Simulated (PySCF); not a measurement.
# doublet C4H10O+ at 4 levels

We compute a comparison of 4 runs (UHF/STO-3G, UHF/3-21G, UB3LYP/6-31G*, USCS-MP2/def2-SVP) of doublet C4H10O+. 

The calculation is run with PySCF 2.14.0.

1 further run of the same task is left out (set aside as unsound or not needed).

### Step 1. The molecule

C4H10O+ has 15 atoms, charge +1, and is taken as a doublet. As SMILES of the parent species, `CCCOC`. The shape is that of a PBE0-D4/def2-TZVP optimisation. This is one conformer, not always the lowest. That shape belongs to the parent species and isn't relaxed for this state.

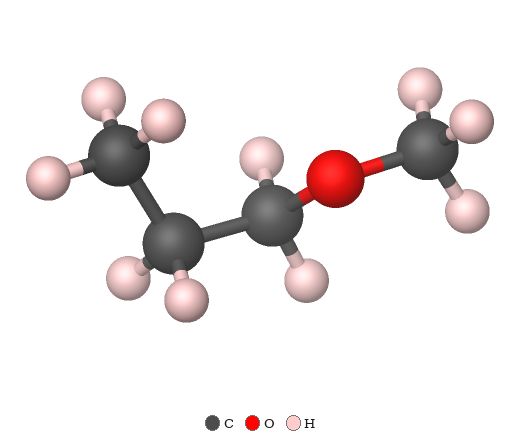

Viewed from a chosen angle; carbon dark grey, oxygen red, hydrogen pink.

### Step 2. A single-point energy at UHF/STO-3G (run 1)

Input file input.py:

```python
from pyscf import gto

mol = gto.M(
    atom=[
    ('C', (-1.590400, -0.737100, -1.038200)),
    ('C', (-0.374800, -1.300100, -0.322500)),
    ('C', (0.668700, -0.252100, -0.013200)),
    ('O', (0.125100, 0.699600, 0.865900)),
    ('C', (1.027900, 1.722200, 1.172200)),
    ('H', (-1.307900, -0.284600, -1.993300)),
    ('H', (-2.325800, -1.517900, -1.244000)),
    ('H', (-2.072400, 0.033100, -0.434200)),
    ('H', (0.098500, -2.077200, -0.931700)),
    ('H', (-0.676600, -1.776600, 0.615800)),
    ('H', (1.557900, -0.717300, 0.440900)),
    ('H', (0.998400, 0.242400, -0.942500)),
    ('H', (0.529400, 2.412500, 1.853400)),
    ('H', (1.931600, 1.331000, 1.661600)),
    ('H', (1.336500, 2.272200, 0.271500)),
],
    spin=1,
    verbose=3,
    charge=1,
    basis='sto-3g',
    max_memory=1860,
)

mf = mol.UHF()
mf.conv_tol = 1e-10
mf.kernel()
if not mf.converged:
    mf = mf.newton().run(mf.mo_coeff, mf.mo_occ)

e_tot = mf.e_tot
print('E = %.10f Eh' % e_tot)
```

Command:

```bash
$ OMP_NUM_THREADS=1 python input.py
```

The log of the run:

```text
converged SCF energy = -229.062302910988  <S^2> = 0.75885625  2S+1 = 2.0088367
E = -229.0623029110 Eh
```

Wall time 1 s (1 thread of AMD EPYC 7R43 (Zen 3), shared host); peak memory 0.11 GiB.

### Step 3. A single-point energy at UHF/3-21G (run 2)

Input file calc.py:

```python
from pyscf import gto

molecule = gto.M(
    atom=[
    ('C', (-1.590400, -0.737100, -1.038200)),
    ('C', (-0.374800, -1.300100, -0.322500)),
    ('C', (0.668700, -0.252100, -0.013200)),
    ('O', (0.125100, 0.699600, 0.865900)),
    ('C', (1.027900, 1.722200, 1.172200)),
    ('H', (-1.307900, -0.284600, -1.993300)),
    ('H', (-2.325800, -1.517900, -1.244000)),
    ('H', (-2.072400, 0.033100, -0.434200)),
    ('H', (0.098500, -2.077200, -0.931700)),
    ('H', (-0.676600, -1.776600, 0.615800)),
    ('H', (1.557900, -0.717300, 0.440900)),
    ('H', (0.998400, 0.242400, -0.942500)),
    ('H', (0.529400, 2.412500, 1.853400)),
    ('H', (1.931600, 1.331000, 1.661600)),
    ('H', (1.336500, 2.272200, 0.271500)),
],
    basis='3-21g',
    max_memory=1860,
    verbose=3,
    charge=1,
    spin=1,
)

hf = molecule.UHF()
hf.conv_tol = 1e-10
hf.kernel()
if not hf.converged:
    hf = hf.newton().run(hf.mo_coeff, hf.mo_occ)

energy = hf.e_tot
print(f'total energy: {energy:.8f} hartree')
```

Command:

```bash
$ OMP_NUM_THREADS=1 python calc.py
```

The log of the run:

```text
converged SCF energy = -230.542445080561  <S^2> = 0.76091573  2S+1 = 2.0108861
total energy: -230.54244508 hartree
```

Run time: 1.5 s. Hardware: 1 thread of AMD EPYC 7R43 (Zen 3), shared host; peak memory 0.13 GiB.

Run 3 isn't shown in full; the table further down has it.

### Step 4. A single-point energy at USCS-MP2/def2-SVP (run 4)

Input file job.py:

```python
from pyscf import gto, mp

mol = gto.M(
    atom='''
C       -1.590400      -0.737100      -1.038200
C       -0.374800      -1.300100      -0.322500
C        0.668700      -0.252100      -0.013200
O        0.125100       0.699600       0.865900
C        1.027900       1.722200       1.172200
H       -1.307900      -0.284600      -1.993300
H       -2.325800      -1.517900      -1.244000
H       -2.072400       0.033100      -0.434200
H        0.098500      -2.077200      -0.931700
H       -0.676600      -1.776600       0.615800
H        1.557900      -0.717300       0.440900
H        0.998400       0.242400      -0.942500
H        0.529400       2.412500       1.853400
H        1.931600       1.331000       1.661600
H        1.336500       2.272200       0.271500
''',
    verbose=3,
    max_memory=1860,
    basis='def2-svp',
    spin=1,
    charge=1,
)

hf = mol.UHF()
hf.conv_tol = 1e-10
hf.kernel()
if not hf.converged:
    hf = hf.newton().run(hf.mo_coeff, hf.mo_occ)

pt = mp.MP2(hf, frozen=5).run()
e_tot = hf.e_tot + 1.2 * pt.e_corr_os + pt.e_corr_ss / 3
print(f'total energy: {e_tot:.8f} hartree')
```

Command:

```bash
$ OMP_NUM_THREADS=1 python job.py
```

The log of the run:

```text
converged SCF energy = -231.649621094806  <S^2> = 0.76274372  2S+1 = 2.0127034
E(UMP2) = -232.365026634222  E_corr = -0.715405539416623
E(SCS-UMP2) = -232.36757233582  E_corr = -0.717951241014368
total energy: -232.36757234 hartree
```

Wall time 9 s (1 thread of AMD EPYC 7R43 (Zen 3), shared host); peak memory 0.45 GiB.

### Step 5. The series

```
run                                level  integration grid  frozen core orbitals  energy (Eh)  HOMO energy (eV)  LUMO energy (eV)   ⟨S²⟩  wall time
  1                           UHF/STO-3G                 –                     –  -229.062303            -17.06             -3.46  0.759        1 s
  2                            UHF/3-21G                 –                     –  -230.542445            -17.56             -5.90  0.761      1.5 s
  3  UB3LYP/6-31G* (spherical functions)                 5                     –  -233.304868            -13.93            -12.12  0.754       50 s
  4                    USCS-MP2/def2-SVP                 –                     5  -232.367572            -17.71             -6.08  0.763        9 s
```

### Step 6. What came out

| quantity | value |
| --- | --- |
| run 4: total energy | -232.36757 Eh |
| run 4: HOMO energy (Hartree–Fock orbitals) (highest over α and β) | -17.71 eV |
| run 4: LUMO energy (Hartree–Fock orbitals) (lowest over α and β) | -6.08 eV |
| run 4: correlation energy (5 core orbitals frozen) | -718.0 mEh |
| run 4: ⟨S²⟩ of the reference determinant | 0.763 |

**Reading.** In run 1 the basis is minimal, so the values are rough. All runs together took 62 s, the longest 50 s.
